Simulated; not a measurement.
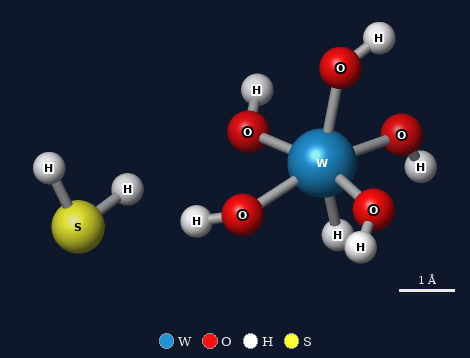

Fig. 1: The input geometry (ball-and-stick view, seen at a tilt). Sticks mark near contacts. Bond lengths as drawn: H–O 0.94 to 0.96 Å, H–S 1.33 to 1.34 Å, H–W 1.70 Å and O–W 1.86 to 1.94 Å.

## Nudged elastic band, with input and output: WH8SO5 (part 1 of 2)

System: WH8SO5.
Method: RHF/def2-SVP.

The run did not end well. It belongs to a series of runs on one base structure; here: band between the two ends.

## The input
```yaml
crystal:
  periodic: [false, false, false]
  atoms:
    - { symbol: W, position_ang: [-0.374463, -0.169589, -0.17418] }
    - { symbol: O, position_ang: [0.20849, 0.190182, 1.616706] }
    - { symbol: H, position_ang: [-0.242423, -0.238275, 2.341367] }
    - { symbol: H, position_ang: [1.047105, -1.065055, -0.412113] }
    - { symbol: O, position_ang: [0.632517, 1.392945, -0.500118] }
    - { symbol: H, position_ang: [1.232273, 1.815874, 0.105274] }
    - { symbol: O, position_ang: [-2.20118, -0.009257, 0.281869] }
    - { symbol: H, position_ang: [-2.791918, -0.730787, 0.447727] }
    - { symbol: O, position_ang: [-0.839394, -2.01886, 0.190484] }
    - { symbol: H, position_ang: [-0.201854, -2.708227, 0.10508] }
    - { symbol: O, position_ang: [-0.635932, -0.141426, -2.017294] }
    - { symbol: H, position_ang: [-0.247397, 0.389157, -2.699256] }
    - { symbol: S, position_ang: [2.772478, 2.680479, 2.035076] }
    - { symbol: H, position_ang: [1.839094, 3.486595, 2.54547] }
    - { symbol: H, position_ang: [2.176007, 1.562543, 2.458912] }
basis:
  gaussian: { orbitals: def2-SVP }
hamiltonian:
  xc: hf
neb:
  order_check: false
  images: 7
  f_tol: 0.05
  max_iterations: 38
  final_atoms:
    - { symbol: W, position_ang: [-0.08734975, 0.08748621, -0.33494778] }
    - { symbol: O, position_ang: [0.36160673, 0.63670188, 3.80877542] }
    - { symbol: H, position_ang: [-0.27585559, 0.56984646, 3.10214214] }
    - { symbol: H, position_ang: [1.11852252, -0.71470725, 0.48449313] }
    - { symbol: O, position_ang: [-0.76284942, 1.75452734, -0.90275026] }
    - { symbol: H, position_ang: [-0.50193896, 2.65944887, -0.80416167] }
    - { symbol: O, position_ang: [-1.1720057, -0.01761803, 1.18292764] }
    - { symbol: H, position_ang: [-1.71494472, -0.7402464, 1.47306933] }
    - { symbol: O, position_ang: [-0.92946293, -1.60802428, -0.68012548] }
    - { symbol: H, position_ang: [-0.64963539, -2.10903552, -1.43449925] }
    - { symbol: O, position_ang: [0.68800945, -0.33903985, -2.00818804] }
    - { symbol: H, position_ang: [1.21750574, 0.26973662, -2.5088747] }
    - { symbol: S, position_ang: [1.64213614, 1.66555619, 0.39043707] }
    - { symbol: H, position_ang: [2.57594615, 0.91108434, 0.96722437] }
    - { symbol: H, position_ang: [0.86371873, 1.41058243, 3.5894821] }
  initial_path:
    images:
      - { positions_ang: [[-0.374463, -0.169589, -0.17418], [0.20849, 0.190182, 1.616706], [-0.242423, -0.238275, 2.341367], [1.047105, -1.065055, -0.412113], [0.632517, 1.392945, -0.500118], [1.232273, 1.815874, 0.105274], [-2.20118, -0.009257, 0.281869], [-2.791918, -0.730787, 0.447727], [-0.839394, -2.01886, 0.190484], [-0.201854, -2.708227, 0.10508], [-0.635932, -0.141426, -2.017294], [-0.247397, 0.389157, -2.699256], [2.772478, 2.680479, 2.035076], [1.839094, 3.486595, 2.54547], [2.176007, 1.562543, 2.458912]] }
      - { positions_ang: [[-0.28401816, -0.12761644, -0.12908729], [0.15548659, 0.15295818, 1.78647176], [-0.41221649, -0.22853333, 2.41630553], [1.21185089, -0.81539864, -0.3089523], [0.4894361, 1.52885497, -0.38271121], [0.78324713, 1.93288816, -0.10720608], [-2.1387097, 0.01088515, 0.21454575], [-2.66622047, -0.55420926, 0.57569519], [-0.65093567, -1.99914059, 0.15358113], [-0.0797423, -2.59986311, 0.30884245], [-0.4820599, -0.1155981, -1.99633346], [-0.05169822, 0.47371613, -2.59624442], [2.54108897, 2.46225488, 1.73196722], [2.08888236, 2.90390143, 2.30058917], [1.86901187, 1.41119959, 2.35754056]] }
      - { positions_ang: [[-0.19357332, -0.08564388, -0.08399458], [0.10248317, 0.11573436, 1.95623752], [-0.58200997, -0.21879167, 2.49124406], [1.37659678, -0.56574229, -0.20579161], [0.3463552, 1.66476493, -0.26530442], [0.33422126, 2.04990231, -0.31968615], [-2.07623939, 0.03102729, 0.14722249], [-2.54052294, -0.37763152, 0.70366338], [-0.46247734, -1.97942119, 0.11667826], [0.0423694, -2.49149922, 0.5126049], [-0.32818781, -0.0897702, -1.97537292], [0.14400056, 0.55827527, -2.49323283], [2.30969993, 2.24403075, 1.42885845], [2.33867071, 2.32120787, 2.05570835], [1.56201674, 1.25985617, 2.25616911]] }
      - { positions_ang: [[-0.10312847, -0.04367131, -0.03890187], [0.04947976, 0.07851054, 2.12600328], [-0.75180346, -0.20905, 2.5661826], [1.54134268, -0.31608593, -0.10263091], [0.20327431, 1.8006749, -0.14789764], [-0.1148046, 2.16691647, -0.53216623], [-2.01376909, 0.05116944, 0.07989924], [-2.41482541, -0.20105378, 0.83163156], [-0.274019, -1.95970178, 0.07977539], [0.1644811, -2.38313533, 0.71636735], [-0.17431571, -0.06394229, -1.95441237], [0.33969934, 0.6428344, -2.39022125], [2.0783109, 2.02580663, 1.12574967], [2.58845907, 1.7385143, 1.81082752], [1.25502161, 1.10851276, 2.15479767]] }
      - { positions_ang: [[-0.01268363, -0.00169875, 0.00619084], [-0.00352365, 0.04128672, 2.29576904], [-0.92159695, -0.19930833, 2.64112113], [1.70608857, -0.06642957, 0.00052978], [0.06019341, 1.93658487, -0.03049085], [-0.56383047, 2.28393062, -0.74464631], [-1.95129879, 0.07131159, 0.01257598], [-2.28912788, -0.02447604, 0.95959975], [-0.08556067, -1.93998237, 0.04287252], [0.2865928, -2.27477144, 0.9201298], [-0.02044361, -0.03811439, -1.93345183], [0.53539812, 0.72739353, -2.28720966], [1.84692186, 1.8075825, 0.82264089], [2.83824743, 1.15582073, 1.5659467], [0.94802648, 0.95716935, 2.05342623]] }
      - { positions_ang: [[-0.03135016, 0.02059749, -0.07909382], [0.08775894, 0.19014051, 2.67402063], [-0.76016161, -0.00701963, 2.75637638], [1.55919706, -0.22849899, 0.12152062], [-0.1455673, 1.89107048, -0.2485557], [-0.5483576, 2.37781018, -0.75952515], [-1.75647551, 0.04907918, 0.30516389], [-2.14558209, -0.20341863, 1.08796715], [-0.29653624, -1.85699285, -0.13787698], [0.05253575, -2.23333746, 0.33147254], [0.15666965, -0.11334575, -1.95213589], [0.70592502, 0.61297931, -2.34262592], [1.79572543, 1.77207592, 0.71458994], [2.77267211, 1.09463663, 1.41626611], [0.92694954, 1.07052262, 2.43744019]] }
      - { positions_ang: [[-0.05001669, 0.04289373, -0.16437847], [0.17904154, 0.3389943, 3.05227223], [-0.59872627, 0.18526907, 2.87163163], [1.41230554, -0.39056841, 0.24251145], [-0.35132801, 1.8455561, -0.46662055], [-0.53288472, 2.47168975, -0.77440399], [-1.56165224, 0.02684678, 0.59775181], [-2.0020363, -0.38236122, 1.21633454], [-0.5075118, -1.77400333, -0.31862648], [-0.1815213, -2.19190348, -0.25718472], [0.33378292, -0.18857712, -1.97081994], [0.87645193, 0.49856508, -2.39804218], [1.744529, 1.73656934, 0.60653898], [2.70709679, 1.03345253, 1.26658553], [0.90587261, 1.18387589, 2.82145416]] }
      - { positions_ang: [[-0.06868322, 0.06518997, -0.24966313], [0.27032413, 0.48784809, 3.43052382], [-0.43729093, 0.37755776, 2.98688688], [1.26541403, -0.55263783, 0.36350229], [-0.55708871, 1.80004172, -0.68468541], [-0.51741184, 2.56556931, -0.78928283], [-1.36682897, 0.00461437, 0.89033972], [-1.85849051, -0.56130381, 1.34470193], [-0.71848737, -1.6910138, -0.49937598], [-0.41557834, -2.1504695, -0.84584199], [0.51089619, -0.26380848, -1.98950399], [1.04697883, 0.38415085, -2.45345844], [1.69333257, 1.70106277, 0.49848802], [2.64152147, 0.97226843, 1.11690495], [0.88479567, 1.29722916, 3.20546813]] }
      - { positions_ang: [[-0.08734975, 0.08748621, -0.33494778], [0.36160673, 0.63670188, 3.80877542], [-0.27585559, 0.56984646, 3.10214214], [1.11852252, -0.71470725, 0.48449313], [-0.76284942, 1.75452734, -0.90275026], [-0.50193896, 2.65944887, -0.80416167], [-1.1720057, -0.01761803, 1.18292764], [-1.71494472, -0.7402464, 1.47306933], [-0.92946293, -1.60802428, -0.68012548], [-0.64963539, -2.10903552, -1.43449925], [0.68800945, -0.33903985, -2.00818804], [1.21750574, 0.26973662, -2.5088747], [1.64213614, 1.66555619, 0.39043707], [2.57594615, 0.91108434, 0.96722437], [0.86371873, 1.41058243, 3.5894821]] }
```

Command:
```bash
dft run input.yaml --threads 4 --pin off --max-ram 5120MiB --backend cpu --events-out ev --progress --plain --runs-dir out
```

## Output
```
Engine: dft, x86_64-unknown-linux-gnu
Functional definition: HF
  exchange = exact_x
  correlation = 0
1673 factors; integrals over basis functions are off by at most 2.7e-4 eV
mean field evaluation 1: about -22914.8720 eV, gradient 7.8e1 eV
mean field evaluation 2: about -22915.1296 eV, gradient 7.9e1 eV
mean field evaluation 4: about -22926.4579 eV, gradient 8.1e0 eV
mean field evaluation 8: about -22926.6733 eV, gradient 6.7e-1 eV
mean field -22926.67600379 eV, -842.5398028802 hartree, gradient 5.4e-5 eV, S^2 0.000000; 0 other end points of the search recorded, 0 dependent functions left out
the calculation of the forces begins
reference -22926.67600379 eV, -842.5398028802 hartree; 39, 39 occupied and 121, 121 virtual orbitals, 1673 factors
1669 factors; integrals over basis functions are off by at most 1.1e-3 eV
mean field evaluation 16: about -22915.1581 eV, gradient 7.7e1 eV
mean field -22926.45278853 eV, -842.5315998708 hartree, gradient 7.7e-5 eV, S^2 0.000000; 0 other end points of the search recorded, 0 dependent functions left out
[... from here on the field's lines of each further geometry are left out, up to the last ...]
WARN: NEB end point (image 0): max|allowed force component| = 3.427e-1 eV/Å (the criterion of neb.relax_end_points is 1.000e-2). That is over neb.f_tol: it is no minimum, so the barrier can be far off. Relax it first
WARN: NEB end point (image 8): max|allowed force component| = 3.877e-1 eV/Å (the criterion of neb.relax_end_points is 1.000e-2). That is over neb.f_tol: it is no minimum, so the barrier can be far off. Relax it first
NEB iter   1: max|band force component| = 3.947e2 eV/Å  barrier→ = 87.4739 eV  barrier← = 87.2507 eV  Δτ_max = 0.2000 Å  (525 SCF iters)
NEB iter   2: max|band force component| = 6.889e1 eV/Å  barrier→ = 20.6692 eV  barrier← = 20.4460 eV  Δτ_max = 0.2000 Å  (338 SCF iters)
NEB iter   3: max|band force component| = 5.035e1 eV/Å  barrier→ = 11.0253 eV  barrier← = 10.8021 eV  Δτ_max = 0.2000 Å  (325 SCF iters)
NEB iter   4: max|band force component| = 2.838e1 eV/Å  barrier→ = 4.8464 eV  barrier← = 4.6231 eV  Δτ_max = 0.2000 Å  (345 SCF iters)
NEB iter   5: max|band force component| = 1.449e1 eV/Å  barrier→ = 2.2918 eV  barrier← = 2.0686 eV  Δτ_max = 0.2000 Å  (311 SCF iters)
NEB iter   6: max|band force component| = 7.553e0 eV/Å  barrier→ = 1.8248 eV  barrier← = 1.6016 eV  Δτ_max = 0.1999 Å  (310 SCF iters)
NEB iter   7: max|band force component| = 3.812e0 eV/Å  barrier→ = 1.5576 eV  barrier← = 1.3344 eV  Δτ_max = 0.2000 Å  (300 SCF iters)
NEB iter   8: max|band force component| = 2.099e0 eV/Å  barrier→ = 1.3491 eV  barrier← = 1.1259 eV  Δτ_max = 0.2000 Å  (302 SCF iters)
NEB iter   9: max|band force component| = 1.777e0 eV/Å  barrier→ = 1.1317 eV  barrier← = 0.9085 eV  Δτ_max = 0.1994 Å  (306 SCF iters)
NEB iter  10: max|band force component| = 5.031e0 eV/Å  barrier→ = 1.9456 eV  barrier← = 1.7224 eV  Δτ_max = 0.1031 Å  (316 SCF iters)
NEB iter  11: max|band force component| = 1.221e0 eV/Å  barrier→ = 1.2414 eV  barrier← = 1.0182 eV  Δτ_max = 0.2000 Å  (305 SCF iters)
NEB iter  12: max|band force component| = 1.053e0 eV/Å  barrier→ = 1.0410 eV  barrier← = 0.8178 eV  Δτ_max = 0.2000 Å  (304 SCF iters)
NEB iter  13: max|band force component| = 2.311e0 eV/Å  barrier→ = 0.7899 eV  barrier← = 0.5667 eV  Δτ_max = 0.1009 Å  (311 SCF iters)
NEB iter  14: max|band force component| = 9.767e-1 eV/Å  barrier→ = 0.6643 eV  barrier← = 0.4411 eV  Δτ_max = 0.2000 Å  (304 SCF iters)
NEB iter  15: max|band force component| = 1.317e0 eV/Å  barrier→ = 0.7151 eV  barrier← = 0.4919 eV  Δτ_max = 0.1008 Å  (313 SCF iters)
NEB iter  16: max|band force component| = 8.828e-1 eV/Å  barrier→ = 0.6773 eV  barrier← = 0.4541 eV  Δτ_max = 0.1014 Å  (304 SCF iters)
NEB iter  17: max|band force component| = 5.848e-1 eV/Å  barrier→ = 0.6795 eV  barrier← = 0.4563 eV  Δτ_max = 0.1012 Å  (305 SCF iters)
NEB iter  18: max|band force component| = 9.982e-1 eV/Å  barrier→ = 0.7274 eV  barrier← = 0.5042 eV  Δτ_max = 0.0502 Å  (306 SCF iters)
NEB iter  19: max|band force component| = 7.417e-1 eV/Å  barrier→ = 0.7596 eV  barrier← = 0.5364 eV  Δτ_max = 0.0506 Å  (308 SCF iters)
NEB iter  20: max|band force component| = 4.466e-1 eV/Å  barrier→ = 0.7716 eV  barrier← = 0.5484 eV  CI = image 5  Δτ_max = 0.0505 Å  (311 SCF iters)
NEB iter  21: max|band force component| = 4.322e-1 eV/Å  barrier→ = 0.7089 eV  barrier← = 0.4856 eV  CI = image 5  Δτ_max = 0.0504 Å  (306 SCF iters)
NEB iter  22: max|band force component| = 4.223e-1 eV/Å  barrier→ = 0.6480 eV  barrier← = 0.4248 eV  CI = image 5  Δτ_max = 0.0251 Å  (306 SCF iters)
NEB iter  23: max|band force component| = 4.299e-1 eV/Å  barrier→ = 0.6267 eV  barrier← = 0.4035 eV  CI = image 5  Δτ_max = 0.0503 Å  (308 SCF iters)
NEB iter  24: max|band force component| = 4.550e-1 eV/Å  barrier→ = 0.5965 eV  barrier← = 0.3733 eV  CI = image 5  Δτ_max = 0.0503 Å  (307 SCF iters)
NEB iter  25: max|band force component| = 4.690e-1 eV/Å  barrier→ = 0.5447 eV  barrier← = 0.3215 eV  CI = image 5  Δτ_max = 0.0504 Å  (310 SCF iters)
NEB iter  26: max|band force component| = 4.990e-1 eV/Å  barrier→ = 0.5102 eV  barrier← = 0.2870 eV  CI = image 5  Δτ_max = 0.1015 Å  (310 SCF iters)
NEB iter  27: max|band force component| = 6.991e-1 eV/Å  barrier→ = 0.4634 eV  barrier← = 0.2402 eV  CI = image 7  Δτ_max = 0.2000 Å  (307 SCF iters)
NEB iter  28: max|band force component| = 7.922e-1 eV/Å  barrier→ = 0.6218 eV  barrier← = 0.3986 eV  CI = image 5  Δτ_max = 0.2000 Å  (314 SCF iters)
NEB iter  29: max|band force component| = 1.180e0 eV/Å  barrier→ = 0.5177 eV  barrier← = 0.2945 eV  CI = image 7  Δτ_max = 0.1002 Å  (316 SCF iters)
NEB iter  30: max|band force component| = 1.055e0 eV/Å  barrier→ = 0.5582 eV  barrier← = 0.3350 eV  CI = image 5  Δτ_max = 0.1990 Å  (309 SCF iters)
NEB iter  31: max|band force component| = 9.442e-1 eV/Å  barrier→ = 0.5615 eV  barrier← = 0.3383 eV  CI = image 5  Δτ_max = 0.2000 Å  (307 SCF iters)
NEB iter  32: max|band force component| = 3.528e0 eV/Å  barrier→ = 0.8237 eV  barrier← = 0.6004 eV  CI = image 7  Δτ_max = 0.0999 Å  (309 SCF iters)
NEB iter  33: max|band force component| = 2.628e0 eV/Å  barrier→ = 0.6506 eV  barrier← = 0.4273 eV  CI = image 7  Δτ_max = 0.2000 Å  (310 SCF iters)
NEB iter  34: max|band force component| = 9.921e-1 eV/Å  barrier→ = 0.5317 eV  barrier← = 0.3085 eV  CI = image 5  Δτ_max = 0.2000 Å  (305 SCF iters)
NEB iter  35: max|band force component| = 9.631e-1 eV/Å  barrier→ = 0.5519 eV  barrier← = 0.3287 eV  CI = image 7  Δτ_max = 0.2000 Å  (313 SCF iters)
NEB iter  36: max|band force component| = 6.355e-1 eV/Å  barrier→ = 0.6695 eV  barrier← = 0.4462 eV  CI = image 5  Δτ_max = 0.2000 Å  (316 SCF iters)
NEB iter  37: max|band force component| = 2.237e0 eV/Å  barrier→ = 0.6634 eV  barrier← = 0.4402 eV  CI = image 7  Δτ_max = 0.0997 Å  (321 SCF iters)
the calculation of the forces begins
reference -22926.23021962 eV, -842.5234206139 hartree; 39, 39 occupied and 121, 121 virtual orbitals, 1675 factors
these checks for a lower state are left out or cut short: starts, cluster_reference, orbital_swaps, neighbouring_geometries, increment
1676 factors; integrals over basis functions are off by at most 9.6e-4 eV
mean field -22926.06937066 eV, -842.5175095239 hartree, gradient 1.7e-5 eV, S^2 0.000000; 0 other end points of the search recorded, 0 dependent functions left out
the calculation of the forces begins
reference -22926.06937066 eV, -842.5175095239 hartree; 39, 39 occupied and 121, 121 virtual orbitals, 1676 factors
NEB iter  38: max|band force component| = 1.721e0 eV/Å  barrier→ = 0.6066 eV  barrier← = 0.3834 eV  CI = image 7  Δτ_max = 0.2000 Å  (310 SCF iters)
```

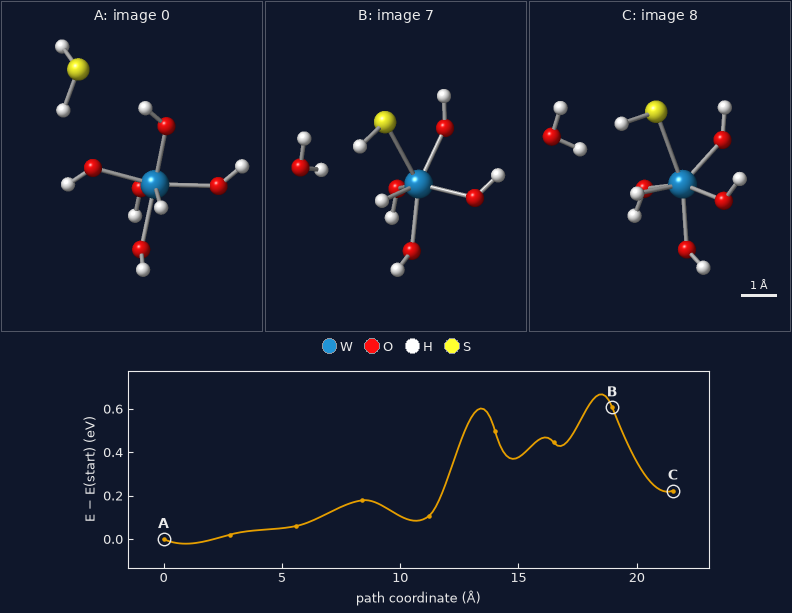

Fig. 2: Images of the last band (counted from 0; ball-and-stick, seen at a tilt) above the energy along the path; the line is a cubic interpolation that uses the forces. The highest image is number 7, 0.607 eV above the start and 0.383 eV above the end (the climbing image); the end lies 0.223 eV above the start. A further maximum stands at image 3, 0.179 eV from the start. A further maximum stands at image 5, 0.498 eV from the start. The path is 21.53 Å long. The band had not converged after 38 iterations. The end points carry forces over 0.1 eV/Å, so they aren't fully relaxed minima and the barriers are approximate.

Cost: the run behind this (15 atoms in its input) lasted 22 min of wall time on 4 threads of Intel Xeon Platinum 8259CL (Skylake/Cascade Lake), with a peak memory of 0.54 GiB. The host was shared with other jobs. The program was a development build.
